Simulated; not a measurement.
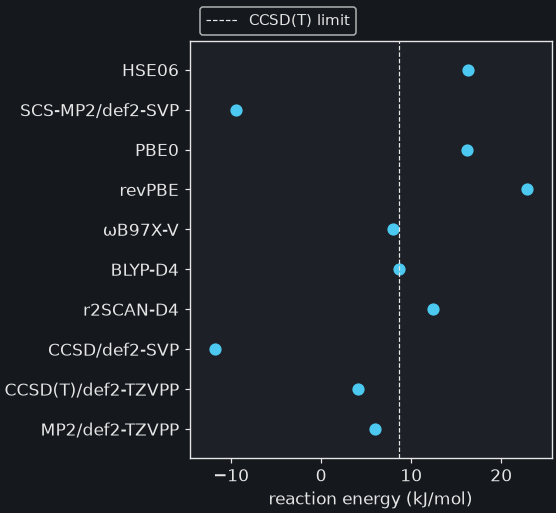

Electronic reaction energy of C₃H₇Cl (CC(C)Cl) + SiNH₂Cl₃ (N[Si](Cl)(Cl)Cl) → C₃H₈Cl₃NSi (CC(C)N[Si](Cl)(Cl)Cl) + HCl (Cl) (SMILES in brackets) at several levels (functionals in def2-TZVPP unless a basis is named), isolated molecules at PBE0-D4 triple-zeta geometries, minima by their frequencies, no zero-point or thermal terms. The line is frozen-core CCSD(T) at the basis limit (MP2 extrapolated from triple and quadruple zeta, plus CCSD(T) less MP2 in a smaller set). No dispersion term is added to HSE06, PBE0 and revPBE. The distance of SCS-MP2/def2-SVP, CCSD/def2-SVP, CCSD(T)/def2-TZVPP and MP2/def2-TZVPP to the limit includes basis error. The limit lies 4.6 kJ/mol from CCSD(T)/def2-TZVPP, so the line itself is uncertain by a part of that.

### What do zero-point energy and temperature add?

Zero-point change −7.7 kJ/mol; at 298.15 K and 1 bar the CCSD(T) limit plus thermal terms gives an enthalpy of reaction of 4.2 and a free energy of 8.8 kJ/mol (harmonic PBE0-D4 modes, ideal gas).

### Which level comes closest to the line (CCSD(T) limit), and which misses most?

Closest BLYP-D4 (8.7 kJ/mol), against 8.7 kJ/mol; farthest CCSD/def2-SVP (−11.8 kJ/mol).

Known limits of this run: one conformer of each flexible molecule.
